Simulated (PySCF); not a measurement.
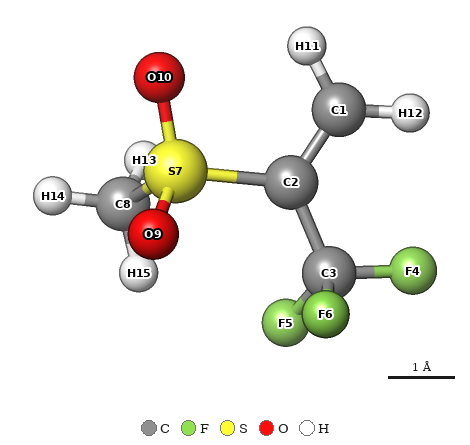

**Figure 1.** The structure as given in the input (ball-and-stick view, seen at a tilt; atoms are numbered from 1 in the order of the input).

## C4H5F3O2S: NMR shielding calculation

The run: NMR shielding calculation of C4H5F3O2S, SMILES C=C(C(F)(F)F)S(C)(=O)=O. Method and program: GIAO PBE0/pcSseg-1 NMR shielding, non-relativistic, IEF-PCM methanol (PySCF 2.14.0).

The geometry comes from this level: PBE0-D3(BJ)/def2-SVP. It belongs to a series of runs on one base structure; here: solvent methanol. Figures and captions count atoms from 1; the log counts them from 0 in places.

**Input file**
```
{"job": {"kind": "nmr", "xc": "PBE0", "basis": "pcSseg-1", "solvent": "methanol", "pop": false}, "charge": 0, "multiplicity": 1}
C      1.098157     1.589675    -0.423122
C      0.697960     0.399291     0.014309
C      1.562266    -0.832960    -0.019768
F      2.650928    -0.626356    -0.761805
F      0.899422    -1.866143    -0.560682
F      1.957240    -1.198592     1.189716
S     -0.909800     0.295257     0.817660
C     -1.920503    -0.651183    -0.300646
O     -0.730516    -0.478150     2.038066
O     -1.443168     1.652689     0.847299
H      0.426906     2.447975    -0.330961
H      2.089878     1.723363    -0.861686
H     -1.991958    -0.119160    -1.257160
H     -2.902750    -0.696487     0.190196
H     -1.495911    -1.654403    -0.416705
```

The first line tells a small driver script what to run in PySCF; the rest is the geometry in Å.

Command:
```bash
OMP_NUM_THREADS=1 python <driver script> task.json out
```

**Log**
```
coarse grid: 14504 points
cycle   1  E = -1002.2599953900  dE =  2.254e+00  |g| = 1.404e+00  |ddm| = 3.799e+00
cycle   2  E = -1001.4947001915  dE =  7.653e-01  |g| = 2.510e+00  |ddm| = 3.173e+00
cycle   3  E = -1002.5928837595  dE = -1.098e+00  |g| = 2.421e-01  |ddm| = 2.380e+00
cycle   4  E = -1002.6041039425  dE = -1.122e-02  |g| = 9.811e-02  |ddm| = 2.545e-01
cycle   5  E = -1002.6059362807  dE = -1.832e-03  |g| = 2.450e-02  |ddm| = 7.344e-02
cycle   6  E = -1002.6060627237  dE = -1.264e-04  |g| = 6.581e-03  |ddm| = 2.273e-02
cycle   7  E = -1002.6060700914  dE = -7.368e-06  |g| = 2.832e-03  |ddm| = 7.206e-03
final grid: 140672 points
cycle   8  E = -1002.7076694152  dE = -3.947e-05  |g| = 1.271e-02  |ddm| = 3.338e-02
cycle   9  E = -1002.7076222805  dE =  4.713e-05  |g| = 2.045e-02  |ddm| = 2.686e-02
cycle  10  E = -1002.7076996820  dE = -7.740e-05  |g| = 2.180e-03  |ddm| = 1.707e-02
cycle  11  E = -1002.7077006047  dE = -9.227e-07  |g| = 3.037e-04  |ddm| = 1.925e-03
cycle  12  E = -1002.7077006177  dE = -1.300e-08  |g| = 1.931e-04  |ddm| = 3.685e-04
cycle  13  E = -1002.7077006248  dE = -7.140e-09  |g| = 3.463e-05  |ddm| = 1.546e-04
cycle  14  E = -1002.7077006250  dE = -1.712e-10  |g| = 1.572e-05  |ddm| = 3.599e-05
```

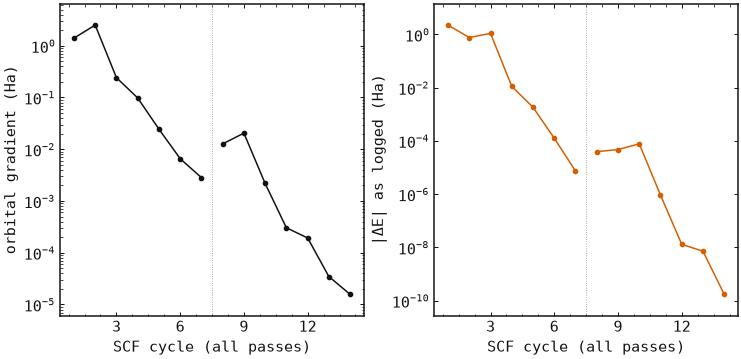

**Figure 2.** Convergence of the self-consistent field: orbital gradient and size of the energy change against the SCF cycle. The dotted line marks the change from a coarse to the final integration grid. The first 7 cycles use a coarse grid, the final grid takes over at cycle 8, and the field converges after 14 cycles in all.

```
converged SCF energy = -1002.7077006250

GIAO shielding tensors (ppm)
atom      isotropic    diamagn.    paramagn.     s11        s22        s33       span
  0 C       37.411     251.213    -213.802    -83.106     20.031    175.309    258.416
  1 C       36.422     275.131    -238.709    -65.799     65.279    109.785    175.584
  2 C       58.254     240.207    -181.953     49.016     58.855     66.890     17.874
  3 F      258.508     472.178    -213.670    186.204    243.596    345.725    159.521
  4 F      255.554     476.622    -221.069    179.538    253.198    333.924    154.385
  5 F      250.513     473.046    -222.533    177.108    252.558    321.874    144.765
  6 S      201.793    1052.475    -850.682     40.974    203.363    361.043    320.069
  7 C      136.121     256.102    -119.980    105.751    118.251    184.362     78.611
  8 O      126.891     400.631    -273.740     72.621    103.983    204.069    131.448
  9 O      133.180     401.131    -267.951     87.503    108.894    203.142    115.638
 10 H       23.833      30.538      -6.705     20.382     22.132     28.986      8.604
 11 H       23.825      29.055      -5.231     20.390     22.364     28.721      8.331
 12 H       28.404      30.318      -1.913     25.499     26.247     33.467      7.968
 13 H       27.877      26.870       1.008     24.970     25.714     32.948      7.978
 14 H       27.884      30.548      -2.664     23.700     28.334     31.618      7.918
```

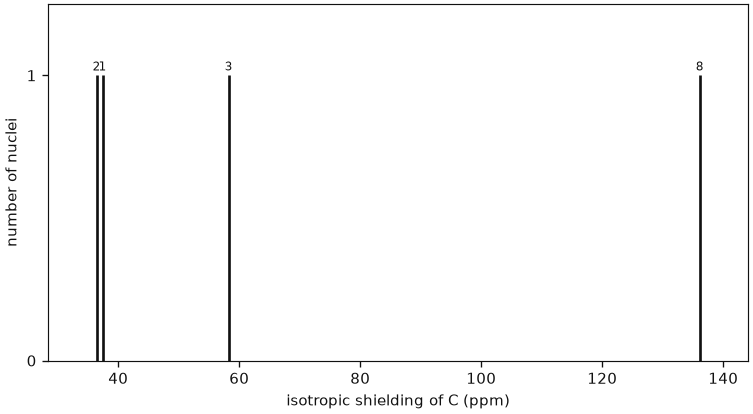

**Figure 3.** Isotropic shieldings of the carbon nuclei in this fixed geometry, labelled by atom number; shielding grows to the right, so chemical shift grows to the left. The least shielded is C2 (36.4 ppm), the most shielded C8 (136.1 ppm).

**Summary**

- outcome: converged
- total energy: −1002.707701 hartree
- HOMO: −8.77 eV
- LUMO: −1.50 eV
- dipole moment: 5.10 D
- isotropic shielding, C: 36.4 to 136.1 ppm
- isotropic shielding, F: 250.5 to 258.5 ppm
- isotropic shielding, S: 201.8 ppm
- isotropic shielding, O: 126.9 to 133.2 ppm
- isotropic shielding, H: 23.8 to 28.4 ppm
- hardware: 1 CPU thread, shared host
- wall time: 63 s
- peak memory: 1 GiB

Hardware used: one thread of Arm Neoverse N1. The machine was shared with other jobs.
